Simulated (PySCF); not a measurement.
The calculation's input:

```
{"job": {"kind": "nmr", "xc": "PBE0", "basis": "pcSseg-1"}, "charge": 0, "multiplicity": 1}
C      3.529117     0.799294     0.722497
C      2.221478     0.098115     0.473421
C      2.212175    -1.285886     0.489091
C      1.129645    -2.114049     0.278911
P     -0.514736    -1.692562    -0.064389
C     -0.487720     0.048981    -0.068098
C     -1.803788     0.742100    -0.364005
C     -2.215211     0.477354    -1.811843
C     -2.895042     0.284083     0.601022
P      0.844388     1.134812     0.192216
H      3.395834     1.879830     0.721845
H      3.945844     0.500704     1.684453
H      4.254331     0.539977    -0.049472
H      3.164220    -1.768736     0.689416
H      1.307939    -3.182902     0.330665
H     -1.659965     1.823931    -0.238460
H     -1.450022     0.841358    -2.495432
H     -2.341079    -0.592736    -1.972414
H     -3.153268     0.978955    -2.039731
H     -3.082134    -0.781402     0.476602
H     -2.591914     0.464831     1.630713
H     -3.820503     0.823333     0.411357
```

Launched as:

```sh
OMP_NUM_THREADS=1 python probes_run.py task.json out
```

Geometry: GFN2-xTB.

Theory: PySCF 2.14.0, PBE0/pcSseg-1, SCF density, gas phase, non-relativistic.

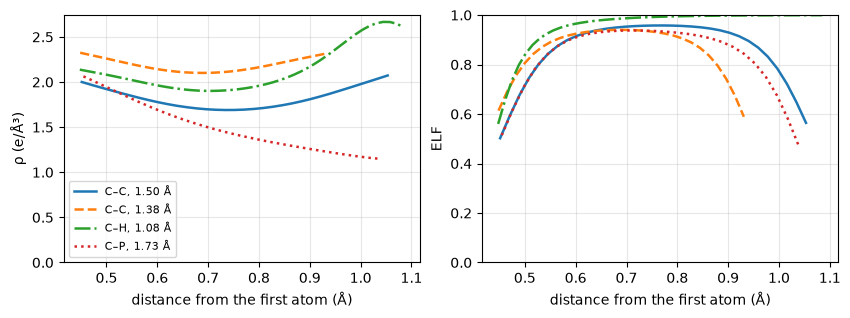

C8H12P2 (SMILES Cc1ccpc(C(C)C)p1). Electron density and electron localisation function along straight lines between neighbouring atoms. The curves leave out the atomic cores.

Compare the contacts.

C–C (1.50 Å): ρ at the midpoint is about 1.7 e/Å³; the ELF peaks at about 0.95 between the atoms, as expected for a shared electron pair.
C–C (1.38 Å): ρ is about 2.1 e/Å³ halfway; the ELF peaks at about 0.95 between the atoms; localised, covalent bonding.
C–H (1.08 Å): ρ is about 2 e/Å³ halfway; the ELF climbs to about 1 towards the hydrogen, as it does in any bond to H: an ordinary covalent bond to hydrogen.
C–P (1.73 Å): ρ at the midpoint is about 1.3 e/Å³; the ELF peaks at about 0.95 between the atoms, as expected for a covalent bond.

The PBE0/pcSseg-1 NMR shielding run behind this (22 atoms in its input) took 64 s on one thread of Arm Neoverse V2, with a peak memory of 1.1 GiB. The host was shared with other jobs, which can slow a run.
